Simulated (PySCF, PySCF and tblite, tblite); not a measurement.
**methyl benzenesulfonate (C7H8O3S): conformers and averaged spectra**

Which conformers does methyl benzenesulfonate (C7H8O3S) (`COS(=O)(=O)c1ccccc1`) populate, and what do their averaged NMR parameters look like?

Programs: PySCF 2.14.0 with density-fitted response routines of our own, and tblite 0.8.0. All values are computed, except where a source is named. Atoms count from 0 throughout.

## Step 1: The molecule as given

19 atoms, charge 0, multiplicity 1; geometry from: MMFF94s geometry.

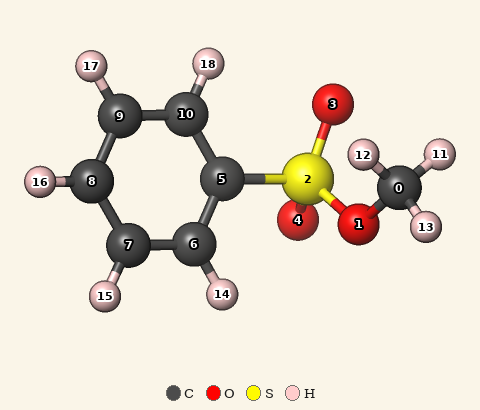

The starting geometry (carbon dark grey, oxygen red, sulfur yellow, hydrogen pink), atoms numbered.

## Step 2: GFN2-xTB relaxation, conformer 1

The job: settings as JSON, then the geometry in Å.

```
{"job": {"xc": "GFN2-xTB", "basis": "xTB", "kind": "relax"}, "charge": 0, "multiplicity": 1}
C      2.879700     1.012400     0.061300
O      2.381400    -0.308200     0.020800
S      1.319400    -0.722500    -1.123300
O      1.425900     0.237500    -2.226300
O      1.415200    -2.146300    -1.352600
C     -0.267900    -0.449300    -0.345500
C     -0.496600    -1.013300     0.909700
C     -1.713600    -0.790100     1.550500
C     -2.689900    -0.014100     0.927300
C     -2.457900     0.552200    -0.324000
C     -1.236900     0.335100    -0.971000
H      3.480600     1.214700    -0.818800
H      2.038000     1.729600     0.129400
H      3.498800     1.134500     0.949400
H      0.255500    -1.624800     1.396200
H     -1.919400    -1.234400     2.533100
H     -3.647800     0.161300     1.424200
H     -3.220600     1.154500    -0.806700
H     -1.053700     0.780600    -1.941300
```

The run is started by

```bash
> OMP_NUM_THREADS=1 python ens_run.py task.json out
```

One launch serves the whole session.

The program printed:

```text
step      E/eV     max force
  0    -938.54511    1.737
  1    -938.61740    0.991
  2    -938.64307    0.719
  3    -938.66321    0.444
  4    -938.66757    0.221
  5    -938.67215    0.203
  6    -938.67609    0.234
  7    -938.67820    0.168
  8    -938.67926    0.078
  9    -938.67995    0.068
 10    -938.68071    0.101
 11    -938.68147    0.099
 12    -938.68217    0.064
 13    -938.68286    0.098
 14    -938.68364    0.110
 15    -938.68439    0.082
 16    -938.68496    0.050
 17    -938.68543    0.045
 18    -938.68593    0.080
 19    -938.68651    0.092
 20    -938.68710    0.072
 21    -938.68765    0.064
 22    -938.68822    0.066
 23    -938.68892    0.088
 24    -938.68972    0.083
 25    -938.69041    0.074
 26    -938.69093    0.059
 27    -938.69147    0.074
 28    -938.69213    0.095
 29    -938.69289    0.086
 30    -938.69372    0.081
 31    -938.69463    0.067
 32    -938.69572    0.087
 33    -938.69707    0.099
 34    -938.69851    0.100
 35    -938.69986    0.092
 36    -938.70134    0.107
 37    -938.70290    0.124
 38    -938.70412    0.129
 39    -938.70502    0.122
 40    -938.70595    0.102
 41    -938.70707    0.079
 42    -938.70771    0.063
 43    -938.70863    0.063
 44    -938.70930    0.070
 45    -938.71012    0.088
 46    -938.71115    0.104
 47    -938.71222    0.121
 48    -938.71350    0.133
 49    -938.71490    0.115
 50    -938.71814    0.144
 51    -938.71975    0.125
 52    -938.72260    0.113
 53    -938.72403    0.078
 54    -938.72523    0.092
 55    -938.72629    0.096
 56    -938.72769    0.096
 57    -938.72957    0.101
 58    -938.73036    0.060
 59    -938.73076    0.057
 60    -938.73125    0.043
 61    -938.73170    0.044
 62    -938.73212    0.048
 63    -938.73246    0.037
 64    -938.73246    0.037
 65    -938.73261    0.031
 66    -938.73297    0.029
 67    -938.73305    0.024
 68    -938.73326    0.033
 69    -938.73336    0.043
 70    -938.73347    0.027
 71    -938.73359    0.025
 72    -938.73370    0.026
 73    -938.73381    0.026
 74    -938.73393    0.026
 75    -938.73407    0.027
 76    -938.73421    0.024
 77    -938.73434    0.025
 78    -938.73445    0.028
 79    -938.73455    0.027
 80    -938.73462    0.017
 81    -938.73467    0.017
 82    -938.73473    0.016
 83    -938.73480    0.025
 84    -938.73487    0.025
 85    -938.73493    0.018
 86    -938.73498    0.019
 87    -938.73504    0.025
 88    -938.73511    0.029
 89    -938.73519    0.029
 90    -938.73526    0.018
 91    -938.73532    0.017
 92    -938.73538    0.021
 93    -938.73544    0.028
 94    -938.73550    0.025
 95    -938.73556    0.017
 96    -938.73563    0.018
 97    -938.73572    0.021
 98    -938.73582    0.026
 99    -938.73595    0.038
100    -938.73614    0.049
101    -938.73640    0.052
102    -938.73675    0.044
103    -938.73710    0.051
104    -938.73742    0.048
105    -938.73771    0.034
106    -938.73799    0.035
107    -938.73823    0.046
108    -938.73842    0.041
109    -938.73857    0.033
110    -938.73874    0.031
111    -938.73893    0.033
112    -938.73911    0.042
113    -938.73926    0.037
114    -938.73941    0.038
115    -938.73955    0.030
116    -938.73966    0.023
117    -938.73981    0.029
118    -938.73998    0.035
119    -938.74015    0.033
120    -938.74028    0.025
121    -938.74040    0.029
122    -938.74051    0.030
123    -938.74062    0.024
124    -938.74072    0.025
125    -938.74082    0.026
126    -938.74091    0.029
127    -938.74100    0.025
128    -938.74107    0.018
129    -938.74113    0.017
130    -938.74120    0.021
131    -938.74129    0.028
132    -938.74140    0.027
133    -938.74151    0.028
134    -938.74159    0.032
135    -938.74165    0.019
136    -938.74170    0.016
137    -938.74174    0.013
138    -938.74176    0.010
139    -938.74178    0.008
140    -938.74179    0.009
141    -938.74180    0.008
142    -938.74181    0.009
143    -938.74182    0.009
144    -938.74184    0.011
145    -938.74187    0.012
146    -938.74190    0.014
147    -938.74192    0.014
148    -938.74194    0.012
149    -938.74197    0.014
150    -938.74202    0.019
151    -938.74209    0.021
152    -938.74219    0.021
153    -938.74230    0.027
154    -938.74241    0.029
155    -938.74253    0.024
156    -938.74264    0.022
157    -938.74274    0.020
158    -938.74283    0.023
159    -938.74291    0.025
160    -938.74296    0.020
161    -938.74298    0.011
162    -938.74300    0.014
163    -938.74301    0.011
164    -938.74302    0.008
165    -938.74303    0.007
166    -938.74303    0.004
167    -938.74304    0.004
168    -938.74304    0.004
```

Wall time 1.7 s (1 thread of Intel Xeon at 2.60GHz, shared host).

Relaxing gained 0.198 eV and moved the atoms by 0.49 Å on average (rms).

GFN2-xTB relaxation, conformer 2:

The job: settings as JSON, then the geometry in Å.

```
{"job": {"xc": "GFN2-xTB", "basis": "xTB", "kind": "relax"}, "charge": 0, "multiplicity": 1}
C      3.518200     0.115600     0.701000
O      2.162400    -0.073200     0.292700
S      1.023300     0.631300     1.210300
O      1.042300     0.026700     2.510900
O      1.132000     2.068500     1.054700
C     -0.503400     0.151400     0.409600
C     -0.621400     0.328000    -0.973700
C     -1.795600    -0.057800    -1.600500
C     -2.839500    -0.622500    -0.860200
C     -2.717700    -0.791800     0.522800
C     -1.540400    -0.407400     1.160400
H      4.157800    -0.409300     0.000200
H      3.758500     1.183700     0.695700
H      3.680100    -0.291300     1.700000
H      0.183600     0.771400    -1.548000
H     -1.914400     0.071400    -2.666200
H     -3.762800    -0.916400    -1.355700
H     -3.531100    -1.230000     1.091400
H     -1.441700    -0.539100     2.242800
```

The program printed:

```text
step      E/eV     max force
  0    -938.54560    1.049
  1    -938.58564    0.761
  2    -938.61112    0.350
  3    -938.62853    0.435
  4    -938.63488    0.292
  5    -938.64218    0.188
  6    -938.64892    0.268
  7    -938.65425    0.277
  8    -938.65835    0.176
  9    -938.66169    0.150
 10    -938.66493    0.148
 11    -938.66792    0.176
 12    -938.67046    0.138
 13    -938.67246    0.138
 14    -938.67390    0.109
 15    -938.67472    0.060
 16    -938.67516    0.053
 17    -938.67554    0.052
 18    -938.67601    0.067
 19    -938.67645    0.052
 20    -938.67673    0.030
 21    -938.67673    0.030
 22    -938.67684    0.030
 23    -938.67714    0.040
 24    -938.67723    0.034
 25    -938.67738    0.024
 26    -938.67751    0.034
 27    -938.67770    0.046
 28    -938.67793    0.051
 29    -938.67821    0.046
 30    -938.67851    0.047
 31    -938.67885    0.045
 32    -938.67922    0.067
 33    -938.67961    0.065
 34    -938.67999    0.045
 35    -938.68044    0.064
 36    -938.68109    0.080
 37    -938.68198    0.093
 38    -938.68298    0.084
 39    -938.68397    0.079
 40    -938.68494    0.110
 41    -938.68609    0.118
 42    -938.68749    0.109
 43    -938.68877    0.083
 44    -938.68970    0.059
 45    -938.69031    0.066
 46    -938.69039    0.123
 47    -938.69103    0.073
 48    -938.69137    0.048
 49    -938.69197    0.033
 50    -938.69236    0.044
 51    -938.69278    0.041
 52    -938.69323    0.047
 53    -938.69390    0.060
 54    -938.69434    0.103
 55    -938.69551    0.091
 56    -938.69626    0.070
 57    -938.69756    0.067
 58    -938.69799    0.067
 59    -938.69901    0.053
 60    -938.69951    0.048
 61    -938.69972    0.037
 62    -938.69993    0.031
 63    -938.70009    0.028
 64    -938.70019    0.031
 65    -938.70028    0.031
 66    -938.70040    0.025
 67    -938.70052    0.025
 68    -938.70063    0.027
 69    -938.70073    0.027
 70    -938.70083    0.024
 71    -938.70091    0.019
 72    -938.70095    0.020
 73    -938.70099    0.016
 74    -938.70106    0.017
 75    -938.70111    0.016
 76    -938.70114    0.010
 77    -938.70116    0.009
 78    -938.70118    0.009
 79    -938.70120    0.012
 80    -938.70122    0.009
 81    -938.70123    0.011
 82    -938.70126    0.013
 83    -938.70128    0.016
 84    -938.70132    0.017
 85    -938.70137    0.019
 86    -938.70143    0.022
 87    -938.70150    0.025
 88    -938.70162    0.022
 89    -938.70176    0.033
 90    -938.70181    0.025
 91    -938.70192    0.020
 92    -938.70194    0.016
 93    -938.70197    0.012
 94    -938.70199    0.011
 95    -938.70202    0.015
 96    -938.70205    0.016
 97    -938.70208    0.017
 98    -938.70213    0.018
 99    -938.70219    0.024
100    -938.70227    0.024
101    -938.70237    0.028
102    -938.70252    0.035
103    -938.70272    0.042
104    -938.70301    0.045
105    -938.70329    0.042
106    -938.70348    0.027
107    -938.70349    0.074
108    -938.70377    0.034
109    -938.70386    0.044
110    -938.70413    0.022
111    -938.70426    0.039
112    -938.70438    0.028
113    -938.70453    0.026
114    -938.70460    0.017
115    -938.70467    0.019
116    -938.70476    0.016
117    -938.70483    0.019
118    -938.70489    0.014
119    -938.70493    0.013
120    -938.70497    0.014
121    -938.70500    0.026
122    -938.70504    0.016
123    -938.70511    0.016
124    -938.70516    0.017
125    -938.70523    0.019
126    -938.70528    0.017
127    -938.70536    0.018
128    -938.70544    0.022
129    -938.70552    0.033
130    -938.70554    0.034
131    -938.70566    0.027
132    -938.70574    0.027
133    -938.70601    0.039
134    -938.70611    0.028
135    -938.70629    0.031
136    -938.70658    0.039
137    -938.70681    0.040
138    -938.70706    0.041
139    -938.70726    0.038
140    -938.70747    0.034
141    -938.70766    0.029
142    -938.70792    0.030
143    -938.70819    0.054
144    -938.70849    0.051
145    -938.70879    0.034
146    -938.70905    0.030
147    -938.70923    0.026
148    -938.70937    0.025
149    -938.70947    0.023
150    -938.70957    0.026
151    -938.70966    0.019
152    -938.70974    0.020
153    -938.70979    0.017
154    -938.70983    0.015
155    -938.70986    0.012
156    -938.70988    0.010
157    -938.70990    0.009
158    -938.70992    0.009
159    -938.70994    0.010
160    -938.70997    0.012
161    -938.70999    0.013
162    -938.71001    0.011
163    -938.71003    0.008
164    -938.71004    0.007
165    -938.71005    0.007
166    -938.71006    0.007
167    -938.71006    0.007
168    -938.71007    0.005
169    -938.71007    0.005
170    -938.71007    0.006
171    -938.71008    0.004
172    -938.71008    0.007
173    -938.71009    0.006
174    -938.71009    0.006
175    -938.71010    0.008
176    -938.71012    0.010
177    -938.71014    0.012
178    -938.71015    0.012
179    -938.71017    0.011
180    -938.71019    0.013
181    -938.71021    0.008
182    -938.71022    0.005
183    -938.71022    0.005
184    -938.71023    0.010
185    -938.71024    0.010
186    -938.71025    0.006
187    -938.71025    0.005
188    -938.71026    0.004
```

It took 2 s on 1 thread of Intel Xeon at 2.60GHz, shared host.

The energy fell by 0.165 eV, and the atoms moved 0.51 Å (root mean square).

[end of part 1 of 2]
